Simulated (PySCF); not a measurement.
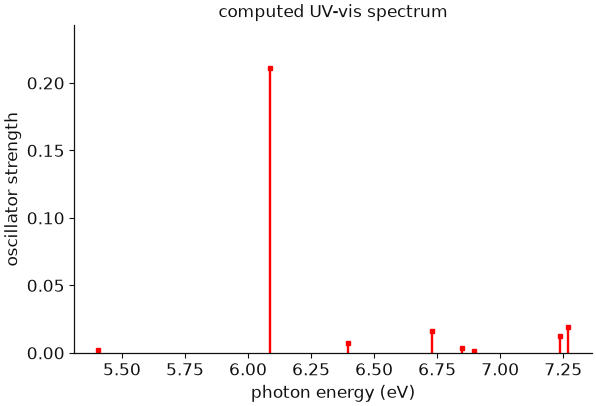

Computed absorption of C₅H₇BFN, SMILES CC#CCC#[N+][BH2-]F. Vertical TDDFT excitations, CAM-B3LYP/def2-SVPD in PySCF 2.14.0, at a GFN2-xTB geometry (no frequency check), gas phase. Only the first 8 singlet excitations are included.

> Which of the computed transitions is the brightest, and what character does the calculation give it?

S2 at 6.09 eV (204 nm), f = 0.211, mainly HOMO → LUMO+1 (67 %).

> Where is the lowest singlet, and is it bright?

S1 lies at 5.41 eV (229 nm) with f = 0.002, mainly HOMO → LUMO (81 %); it is dark or nearly so.

> List the transitions behind the spectrum.

| state | E (eV) | λ (nm) | f | main character |
| --- | --- | --- | --- | --- |
| S1 | 5.41 | 229 | 0.002 | HOMO → LUMO (81 %) |
| S2 | 6.09 | 204 | 0.211 | HOMO → LUMO+1 (67 %) |
| S3 | 6.40 | 194 | 0.007 | HOMO−1 → LUMO (55 %) |
| S4 | 6.73 | 184 | 0.016 | HOMO−2 → LUMO (46 %) |
| S5 | 6.85 | 181 | 0.003 | HOMO → LUMO+2 (66 %) |
| S6 | 6.90 | 180 | 0.001 | HOMO−2 → LUMO+4 (57 %) |
| S7 | 7.24 | 171 | 0.013 | HOMO−1 → LUMO+2 (47 %) |
| S8 | 7.27 | 171 | 0.019 | HOMO−3 → LUMO (25 %) |

Known limits of this run: the tight-binding geometry is rougher than a DFT one and adds to the error; core orbitals are frozen in the response.

The TDDFT CAM-B3LYP/def2-SVPD run behind this (15 atoms in its input) took 91 s (wall time) on one thread of Arm Neoverse N1, with a peak memory of 1 GiB. The host was shared with other jobs, which can slow a run.
